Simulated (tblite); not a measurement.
Nudged elastic band of C4H8NSi

C4H8NSi, multiplicity 2, computed with GFN2-xTB, R-SCC (tblite 0.8.0).

The run did not end well. The geometry comes from this level: GFN2-xTB.

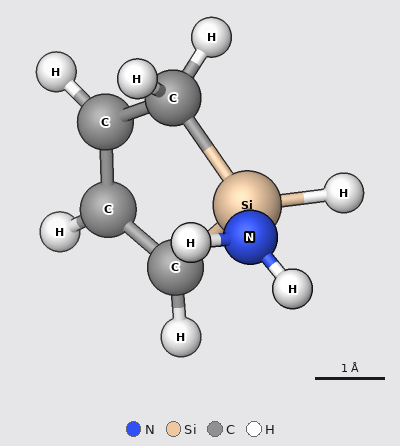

Fig. 1: The input geometry (ball-and-stick view, seen at a tilt).

Input file (xtb_job.py)
```python
import json
import numpy as np
from ase.io.zmatrix import parse_zmatrix
from tblite.ase import TBLite
from ase.units import kcal, mol as mol_
from ase.units import Debye
from ase.optimize import BFGS
from ase.mep import NEB
from ase.optimize import FIRE

atoms = parse_zmatrix("""
N
Si 1 1.729927
C 2 1.869257 1 121.77942
C 3 1.388352 2 110.01969 1 116.12777
C 4 1.371953 3 117.11789 2 -1.10491
C 5 1.485721 4 117.25733 3 -1.28304
H 1 1.006529 2 117.97275 3 82.69699
H 1 1.00814 7 109.61349 2 140.57145
H 2 1.465681 1 104.48027 7 -50.14342
H 3 1.077742 4 120.52291 5 179.77665
H 4 1.082328 5 120.93326 6 178.73898
H 5 1.079667 4 122.43677 11 -1.03767
H 6 1.090814 5 109.88641 12 -54.8277
H 6 1.092022 13 105.52308 5 -118.47096
""")
start = atoms.get_positions()

atoms.calc = TBLite(
    method="GFN2-xTB",
    charge=0,
    multiplicity=2,
    accuracy=0.1,
    verbosity=0,
)
BFGS(atoms, logfile=None).run(fmax=0.01, steps=300)
end = atoms.copy()
ids, moving = [8, 1, 0, 6], [6, 7]
end.rotate_dihedral(*ids, 180, indices=moving)
end.calc = TBLite(method="GFN2-xTB", multiplicity=2, accuracy=0.1, verbosity=0)
BFGS(end, logfile=None).run(fmax=0.01, steps=300)
print(f"dihedral: start {atoms.get_dihedral(*ids):.1f}, end {end.get_dihedral(*ids):.1f} degrees")
images = [atoms]
span = (end.get_dihedral(*ids) - atoms.get_dihedral(*ids)) % 360
for n in range(1, 8):
    im = atoms.copy()
    im.rotate_dihedral(*ids, span * n / 8, indices=moving)
    im.calc = TBLite(method="GFN2-xTB", multiplicity=2, accuracy=0.1, verbosity=0)
    images.append(im)
images.append(end)
neb = NEB(images, k=0.1, climb=True, method="aseneb", remove_rotation_and_translation=True)
opt = FIRE(neb, logfile="-")
done = opt.run(fmax=0.05, steps=100)
e = np.array([im.get_potential_energy() for im in images])
print("converged:", done)
print("image  dihedral   E - E(start)/(kcal/mol)")
for n, im in enumerate(images):
    print(f"{n:4d} {im.get_dihedral(*ids):9.1f} {(e[n] - e[0]) / (kcal / mol_):14.5f}")
print(f"barrier forward {(e.max() - e[0]) / (kcal / mol_):.5f}, backward {(e.max() - e[-1]) / (kcal / mol_):.5f} kcal/mol")
json.dump(dict(energy=atoms.get_potential_energy(), forces=atoms.get_forces().tolist(), dipole=atoms.get_dipole_moment().tolist(), charges=atoms.get_charges().tolist(),
               symbols=atoms.get_chemical_symbols(), start=start.tolist(), final=atoms.positions.tolist(), success=bool(done), scan_energies=e.tolist(), frames=[im.positions.tolist() for im in images]), open("results.json", "w"))
```

Hardware: 1 thread of Intel Xeon @ 2.50GHz (Skylake/Cascade Lake), 189 GiB of memory available, shared host.

Run as:
```bash
python xtb_job.py
```

What the program printed
```
dihedral: start 309.9, end 172.0 degrees
      Step     Time          Energy          fmax
FIRE:    0 18:11:27     -468.427203        0.443948
FIRE:    1 18:11:27     -468.427905        0.406007
FIRE:    2 18:11:27     -468.428585        0.348474
FIRE:    3 18:11:28     -468.429025        0.288615
FIRE:    4 18:11:28     -468.429146        0.238296
FIRE:    5 18:11:28     -468.428310        0.246617
FIRE:    6 18:11:28     -468.426294        0.269675
FIRE:    7 18:11:28     -468.423014        0.287546
FIRE:    8 18:11:28     -468.417463        0.337396
FIRE:    9 18:11:29     -468.408576        0.436501
FIRE:   10 18:11:29     -468.394537        0.554908
FIRE:   11 18:11:29     -468.372688        0.697670
FIRE:   12 18:11:29     -468.336520        0.958679
FIRE:   13 18:11:29     -468.266716        1.498794
FIRE:   14 18:11:29     -468.137444        2.336652
FIRE:   15 18:11:30     -467.917724        3.386435
FIRE:   16 18:11:30     -467.562847        4.413568
FIRE:   17 18:11:30     -467.065427        5.108151
FIRE:   18 18:11:30     -466.471929        5.342187
FIRE:   19 18:11:30     -465.835870        5.292498
FIRE:   20 18:11:31     -465.210592        4.849055
FIRE:   21 18:11:31     -464.664172        3.994108
FIRE:   22 18:11:31     -464.251733        3.072340
FIRE:   23 18:11:31     -463.976528        2.287935
FIRE:   24 18:11:31     -463.802239        1.725540
FIRE:   25 18:11:32     -463.663359        1.352700
FIRE:   26 18:11:32     -463.558925        1.564577
FIRE:   27 18:11:32     -463.502639        0.847893
FIRE:   28 18:11:32     -463.457278        1.117605
FIRE:   29 18:11:32     -463.464906        0.923960
FIRE:   30 18:11:32     -463.492435        1.247262
FIRE:   31 18:11:33     -463.551359        0.708816
FIRE:   32 18:11:33     -463.595972        1.345656
FIRE:   33 18:11:33     -463.656051        0.637027
FIRE:   34 18:11:33     -463.702334        0.873927
FIRE:   35 18:11:33     -463.757653        0.697344
FIRE:   36 18:11:33     -463.815569        0.856595
FIRE:   37 18:11:34     -463.889516        0.542202
FIRE:   38 18:11:34     -463.974662        1.002542
FIRE:   39 18:11:34     -464.089699        0.943813
FIRE:   40 18:11:34     -464.235748        1.206773
FIRE:   41 18:11:34     -464.403663        0.923774
FIRE:   42 18:11:34     -464.563485        0.700937
FIRE:   43 18:11:35     -464.686689        0.884557
FIRE:   44 18:11:35     -464.769462        0.514354
FIRE:   45 18:11:35     -464.810152        0.784267
FIRE:   46 18:11:35     -464.839218        0.630594
FIRE:   47 18:11:36     -464.865484        0.863155
FIRE:   48 18:11:36     -464.900512        0.678523
FIRE:   49 18:11:37     -464.930503        0.770373
FIRE:   50 18:11:37     -464.958394        0.639110
FIRE:   51 18:11:37     -464.977343        0.648730
FIRE:   52 18:11:37     -464.997275        0.637695
FIRE:   53 18:11:37     -465.015948        0.557114
FIRE:   54 18:11:38     -465.040554        0.527056
FIRE:   55 18:11:38     -465.067254        0.542763
FIRE:   56 18:11:38     -465.097265        0.549596
FIRE:   57 18:11:38     -465.128918        0.549101
FIRE:   58 18:11:38     -465.155979        0.542881
FIRE:   59 18:11:39     -465.176100        0.531452
FIRE:   60 18:11:39     -465.185207        0.514533
FIRE:   61 18:11:39     -465.191806        0.489773
FIRE:   62 18:11:39     -465.195065        0.518872
FIRE:   63 18:11:39     -465.201706        0.575653
FIRE:   64 18:11:39     -465.137060        2.726875
FIRE:   65 18:11:40     -464.929272        2.153271
FIRE:   66 18:11:40     -464.759636        1.546476
FIRE:   67 18:11:40     -464.670286        1.940679
FIRE:   68 18:11:40     -464.667548        1.914812
FIRE:   69 18:11:40     -464.700885        1.366677
FIRE:   70 18:11:40     -464.707207        1.772019
FIRE:   71 18:11:41     -464.695539        1.980502
FIRE:   72 18:11:41     -464.688579        1.165995
FIRE:   73 18:11:41     -464.657854        1.343014
FIRE:   74 18:11:41     -464.602366        1.515765
FIRE:   75 18:11:41     -464.551871        2.133577
FIRE:   76 18:11:41     -464.542317        2.246430
FIRE:   77 18:11:42     -464.587888        1.815984
FIRE:   78 18:11:42     -464.657309        1.252277
FIRE:   79 18:11:42     -464.720875        1.195157
FIRE:   80 18:11:42     -464.782517        0.974486
FIRE:   81 18:11:42     -464.829808        0.993747
FIRE:   82 18:11:42     -464.848464        1.048893
FIRE:   83 18:11:43     -464.829300        1.329104
FIRE:   84 18:11:43     -464.802212        1.533677
FIRE:   85 18:11:43     -464.795530        1.066200
FIRE:   86 18:11:44     -464.786845        0.935937
FIRE:   87 18:11:44     -464.755110        1.354966
FIRE:   88 18:11:44     -464.723836        1.732633
FIRE:   89 18:11:44     -464.550337        3.722085
FIRE:   90 18:11:45     -464.608929        6.791834
FIRE:   91 18:11:45     -464.674897        4.563188
FIRE:   92 18:11:45     -464.834319        3.258923
FIRE:   93 18:11:45     -464.956548        1.011642
FIRE:   94 18:11:45     -464.957942        0.891038
FIRE:   95 18:11:45     -464.960508        0.662355
FIRE:   96 18:11:46     -464.963887        0.527717
FIRE:   97 18:11:46     -464.967701        0.490153
FIRE:   98 18:11:46     -464.971634        0.461418
FIRE:   99 18:11:46     -464.975473        0.588758
FIRE:  100 18:11:46     -464.979222        0.658602
converged: False
image  dihedral   E - E(start)/(kcal/mol)
   0     309.9        0.00000
   1     341.3        0.54181
   2      12.2        0.95601
   3      39.4        0.62279
   4      64.1        0.44124
   5      64.1       11.44633
   6     114.6       81.64909
   7      79.2       76.23340
   8     172.0        0.02078
barrier forward 81.64909, backward 81.62831 kcal/mol
```

The last band as extended XYZ (Å, eV, eV/Å)
```
14
Properties=species:S:1:pos:R:3 image=0 energy=-468.51986
N     0.0000    0.0000    0.0000
Si    1.7299    0.0000    0.0000
C     2.7144    1.5890    0.0000
C     3.4530    1.6905    1.1712
C     3.3201    0.6753    2.0843
C     2.3770   -0.4226    1.7487
H    -0.4721    0.1130   -0.8817
H    -0.4891    0.5165    0.7144
H     2.0964   -0.9649   -1.0406
H     2.7744    2.3574   -0.7533
H     4.1082    2.5301    1.3641
H     3.8665    0.6586    3.0154
H     2.8909   -1.3832    1.8044
H     1.5826   -0.4725    2.4963
14
Properties=species:S:1:pos:R:3 image=1 energy=-468.49637
N    -0.0143    0.0722    0.0233
Si    1.7153    0.0090    0.0259
C     2.6680    1.6132    0.0490
C     3.4472    1.6873    1.1951
C     3.3622    0.6417    2.0791
C     2.4041   -0.4460    1.7539
H    -0.5089   -0.2636   -0.7850
H    -0.4723    0.8920    0.3880
H     2.0911   -0.9542   -1.0148
H     2.6791    2.4101   -0.6760
H     4.0984    2.5294    1.3907
H     3.9545    0.5958    2.9807
H     2.9074   -1.4130    1.7993
H     1.6206   -0.4864    2.5139
14
Properties=species:S:1:pos:R:3 image=2 energy=-468.47841
N    -0.0158    0.1682    0.0498
Si    1.7085    0.0172    0.0319
C     2.6375    1.6300    0.0811
C     3.4356    1.6838    1.2140
C     3.3724    0.6190    2.0764
C     2.4185   -0.4711    1.7433
H    -0.5668   -0.4879   -0.4770
H    -0.4233    1.0865   -0.0107
H     2.1201   -0.9229   -1.0220
H     2.6334    2.4371   -0.6318
H     4.0840    2.5263    1.4170
H     3.9775    0.5596    2.9687
H     2.9285   -1.4354    1.7726
H     1.6420   -0.5232    2.5099
14
Properties=species:S:1:pos:R:3 image=3 energy=-468.49286
N    -0.0081    0.2563    0.0790
Si    1.7082    0.0370    0.0226
C     2.6288    1.6512    0.0991
C     3.4297    1.6818    1.2303
C     3.3676    0.6012    2.0726
C     2.4151   -0.4856    1.7213
H    -0.5975   -0.5446   -0.0828
H    -0.3900    1.0551   -0.4014
H     2.1515   -0.8781   -1.0466
H     2.6265    2.4682   -0.6018
H     4.0786    2.5203    1.4480
H     3.9716    0.5267    2.9645
H     2.9283   -1.4486    1.7284
H     1.6420   -0.5536    2.4899
14
Properties=species:S:1:pos:R:3 image=4 energy=-468.50073
N    -0.0056    0.2851    0.0969
Si    1.7117    0.0996   -0.0118
C     2.6761    1.6868    0.0985
C     3.4564    1.6789    1.2451
C     3.3433    0.5936    2.0755
C     2.3810   -0.4695    1.6836
H    -0.5463   -0.5409    0.3013
H    -0.4673    0.8108   -0.6276
H     2.1565   -0.7684   -1.1199
H     2.7255    2.5058   -0.5980
H     4.1298    2.4918    1.4836
H     3.9141    0.5008    2.9872
H     2.8807   -1.4391    1.6692
H     1.5965   -0.5479    2.4394
14
Properties=species:S:1:pos:R:3 image=5 energy=-468.02350
N    -0.0318    0.0463    0.2695
Si    1.6572    0.2850   -0.0509
C     2.8820    1.6750    0.0365
C     3.5755    1.6326    1.2311
C     3.2102    0.6776    2.1427
C     2.2670   -0.3615    1.6793
H    -0.2496   -0.9577    0.2429
H    -0.7018    0.5853   -0.2420
H     1.9110   -0.1799   -1.4356
H     3.1978    2.3247   -0.7591
H     4.3828    2.3127    1.4502
H     3.5727    0.7009    3.1566
H     2.7774   -1.3146    1.5613
H     1.5020   -0.5392    2.4407
14
Properties=species:S:1:pos:R:3 image=6 energy=-464.97922
N     0.0460    0.9946    0.1115
Si    1.3403    1.3644   -0.7810
C     3.1395    1.2676   -0.2311
C     3.4894    1.2741    1.0620
C     2.7220    0.9027    2.2439
C     2.1274   -0.2820    2.3036
H     0.6107   -3.7641    0.0431
H     0.2177    0.4152    0.9201
H     1.0947    1.9764   -2.0779
H     3.9643    1.3674   -0.9310
H     4.5282    1.4539    1.3175
H     2.8495    1.5269    3.1214
H     2.0902   -0.8936    1.4162
H     1.7323   -0.7161    3.2047
14
Properties=species:S:1:pos:R:3 image=7 energy=-465.21407
N     0.2960    1.4236    0.5708
Si    1.3753    1.2586   -0.6071
C     3.1561    1.5207   -0.0995
C     3.6502    1.3721    1.1337
C     2.9352    0.7980    2.2641
C     2.1980   -0.2866    2.1567
H     0.3996   -4.8322   -0.0345
H    -0.6929    1.2545    0.4935
H     1.2790    1.0126   -2.0499
H     3.8284    1.9112   -0.8545
H     4.6700    1.6800    1.3423
H     3.0890    1.2856    3.2227
H     2.1137   -0.7890    1.2053
H     1.6547   -0.7220    2.9796
14
Properties=species:S:1:pos:R:3 image=8 energy=-468.51896
N    -0.0263    0.0367    0.0162
Si    1.6959    0.1815   -0.0605
C     2.5786    1.7977    0.2589
C     3.4169    1.6714    1.3584
C     3.4152    0.4648    2.0110
C     2.4838   -0.5777    1.5082
H    -0.5042    0.3178    0.8582
H    -0.5611    0.3249   -0.7865
H     2.0613   -0.4852   -1.3140
H     2.5248    2.7271   -0.2842
H     4.0499    2.4835    1.6920
H     4.0517    0.2639    2.8600
H     3.0245   -1.5080    1.3309
H     1.7412   -0.8110    2.2747
```

What the run reported

| quantity | value |
| --- | --- |
| outcome | not converged |
| wall time | 23 s |
| peak memory | 0.092 GiB |

Diagnosis

The run did not converge. Its last values are not results. The record of the run, not the program, notes: no spin polarisation.
